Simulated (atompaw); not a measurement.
## Run report: Sb, pseudopotential generation

- system: antimony (Sb, Z = 51), core [Kr] 4d10, reference valence 5s2 5p3, valence charge 5.
- method: PAW (atompaw) potential, PBE, scalar-relativistic, made with atompaw 4.2.0.5

## What the run reported

| quantity | value |
| --- | --- |
| outcome | ended with an error |
| hardware | 1 CPU thread, shared host |
| wall time | 2.7 s |

## Diagnosis

The generator stopped with the message “atompaw: The overlap operator has at least one negative eigenvalue!”. In words: the overlap operator built from these waves and projectors is not positive definite.

## Input file
```
Sb 51
GGA-PBE scalarrelativistic loggrid 1500 logderivrange -3 5 201
5 5 4 0 0 0
5 1 3
0 0 0
c
c
c
c
v
c
c
c
v
c
c
1
2.20 1.75 1.80 1.40
y
-0.25
n
y
0.9
n
custom polynom gramschmidtortho besselshape
2 0 vpsmatchnc
2.20
2.20
2.20
1.10
```

The lines that ask for output files, and the closing END, are left off the end of the input.

Command:
```bash
atompaw < Sb.input > Sb.log
```

## Log
```
 Completed calculations for Sb (AE)

 Exchange-correlation type: GGA, Perdew-Burke-Ernzerhof

 Radial integration grid is logarithmic
 r0 =   1.7079462E-04 h =   8.7105254E-03   n =      1500 rmax =   8.0000000E+01

 Scalar relativistic calculation

 AEatom converged in  32 iterations
   nz     =  51.00
   delta  =       5.685002944568E-17

 All Electron Orbital energies:
  n  l      occupancy      energy
  1  0      2.0000000E+00 -2.2274354E+03
  2  0      2.0000000E+00 -3.3894963E+02
  3  0      2.0000000E+00 -6.6452300E+01
  4  0      2.0000000E+00 -1.0939119E+01
  5  0      2.0000000E+00 -9.4305315E-01
  2  1      6.0000000E+00 -3.0428394E+02
  3  1      6.0000000E+00 -5.5153219E+01
  4  1      6.0000000E+00 -7.4812156E+00
  5  1      3.0000000E+00 -3.5485471E-01
  3  2      1.0000000E+01 -3.7915629E+01
  4  2      1.0000000E+01 -2.4627677E+00

 Total energy
   Total                    :   -12962.90175608615209

 ---
 Completed calculations for Sb (SC)

 Exchange-correlation type: GGA, Perdew-Burke-Ernzerhof

 Radial integration grid is logarithmic
 r0 =   1.7079462E-04 h =   8.7105254E-03   n =      1500 rmax =   8.0000000E+01

 Scalar relativistic calculation

 SCatom converged in   3 iterations
   nz     =  51.00
   delta  =       4.024367325088E-17

 Valence Electron Orbital energies:
  n  l      occupancy      energy
   5  0      2.0000000E+00 -9.4305315E-01
   5  1      3.0000000E+00 -3.5485471E-01

 Total energy
   Total                    :   -12962.90175608804202
   Valence                  :     -347.35369683632268

 PAW parameters:
       lmax =            1
         rc =    2.2104918411463004
        irc =         1088
   rc_shape =    1.7624797112118535
    rc_vloc =    1.8091476449335684
    rc_core =    1.4052615655432210
   Vloc: VPS match (norm-conservation) with l= 2;e=   0.0000E+00
   Projector type: polynomial pseudization + Gram-Schmidt ortho.
   Bessel compensation charge shape zeroed at   1.7625E+00

 Number of basis functions     4
 No.   n  nodes  l      Energy         Cp coeff         Occ
  1    5    4    0   -0.9430532E+00  0.1000000E+01  0.2000000E+01
  2  999    5    0   -0.2500000E+00  0.2024873E-02  0.0000000E+00
  3    5    3    1   -0.3548547E+00  0.1000000E+01  0.3000000E+01
  4  999    4    1    0.9000000E+00  0.8076873E+00  0.0000000E+00

 Eigenvalues of overlap operator (in the basis of projectors):
    1       -6.11784705E+01
    2       -1.14842376E+01
    3        3.26845207E+00
    4        1.12252844E+01

The overlap operator has at least one negative eigenvalue!
It might be not positive definite...
Program is stopping.
This probably means that your projectors are too similar
or that your PAW basis is incomplete.
Advice: try to change your input parameters (f.i. : reference energies).
```

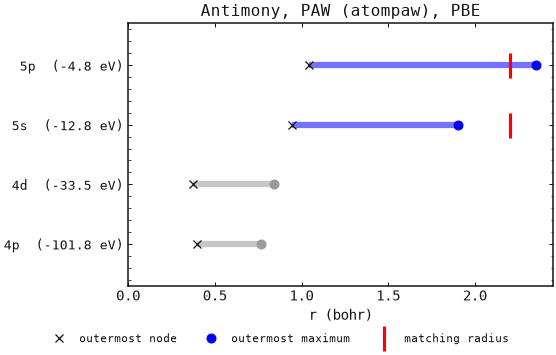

Fig. 1: Outer shells of the all-electron reference atom: each bar runs from the outermost node (or the nucleus) to the outermost maximum of u(r); the tick is the radius chosen for the pseudo-wave. Shells without a tick have no pseudo-wave of their own. Levels, nodes and maxima are from ld1.x, scalar-relativistic.

- Radii against the shells: 5s: 2.20 bohr, outside the maximum; 5p: 2.20 bohr, between node and maximum.
